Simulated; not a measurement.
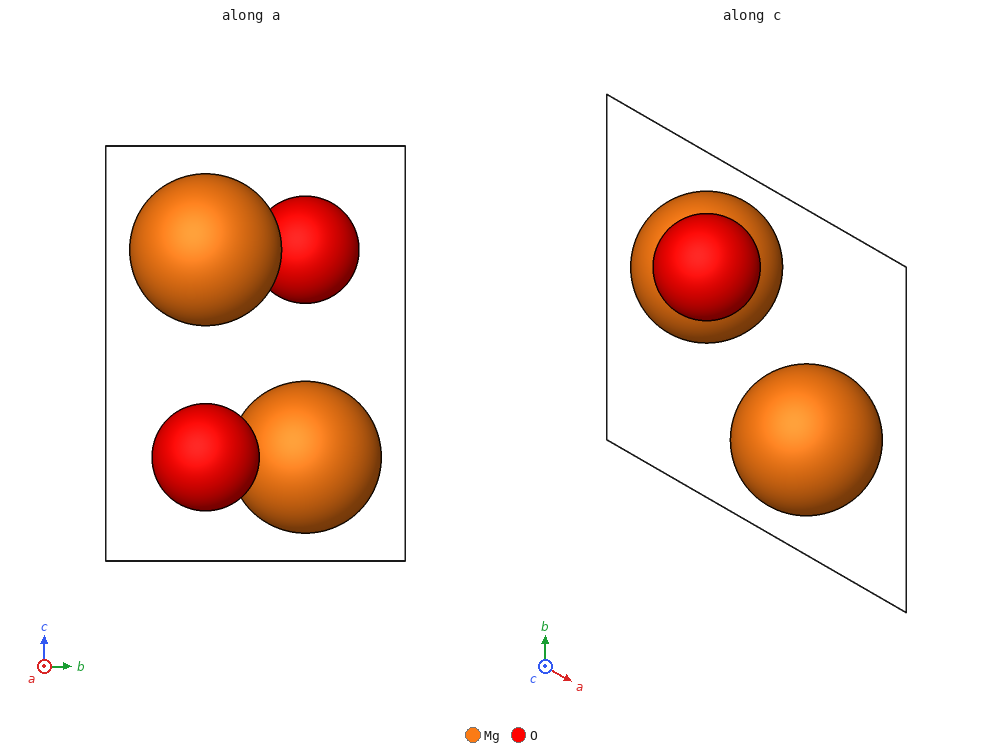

Shown here is a spheres-only view of the crystal, taken along the a axis and along the c axis. Lines trace the edges of the conventional unit cell.

MgO, space group P6_3/mmc (No. 194), a = 3.48 Å, b = 3.48 Å, c = 4.19 Å, α = 90.00°, β = 90.00°, γ = 120.00°.

Setup: DFT, PBE, plane waves, PAW; a plane-wave cutoff of 420 eV, 9×9×6 k-mesh, no spin polarisation.

What is the band gap, if any?

Answer. An insulator at this level, with a gap of 3.45 eV, direct.

What is the optical dielectric constant?

Answer. ε∞ averages 3.0.

Its origin is a structure type filled with these elements by a generator (whether the compound takes this form wasn't checked). Earlier steps of the study may have refined or changed the cell and positions. A calculation with the program used it as input.

Timing: the run behind this (4 atoms in its input) took 1.8 min (wall time) on 2 threads (processor not recorded). The program was a development build.
